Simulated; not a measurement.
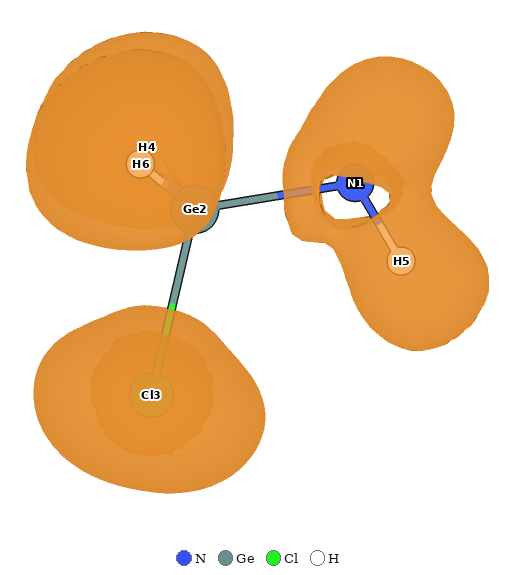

The picture shows: ClGeH₃N (doublet). Isosurface of the ELF at 0.75 (orange), seen across its widest extent. Core shells and regions of very low density are left out.

The calculation used UKS PBE0/def2-SVP.

```xyz
6

N    -0.6613    0.3799   -0.9178
Ge   -0.0234   -0.0720    0.7571
Cl    0.9874   -1.9961    0.7711
H    -1.2218   -0.1710    1.7097
H    -0.4484   -0.3591   -1.6041
H     0.9984    0.9914    1.1792
```

What do the ELF domains correspond to?

Answer. The surface consists of two regions around hydrogen nuclei, one region wrapped around Cl (its valence shell) and one joined region spread over several atoms (H, N), in which their bonds and any lone pairs are merged.

Values along some short contacts:
Ge–N (1.85 Å): the ELF peaks at about 0.90 in the valence shell of N, 0.6 Å from its nucleus, and is about 0.50 at the midpoint. Ge–Cl (2.17 Å): the ELF peaks at about 0.85 in the valence shell of Cl, 0.8 Å from its nucleus, and is about 0.65 at the midpoint.

Time and hardware: the PBE0/def2-SVP relaxation behind this (6 atoms in its input) took 13 s (wall time) on 2 threads of Intel Xeon 6975P-C (Granite Rapids), with a peak memory of 0.23 GiB. The host was shared, so the time is rough. The program was a development build.
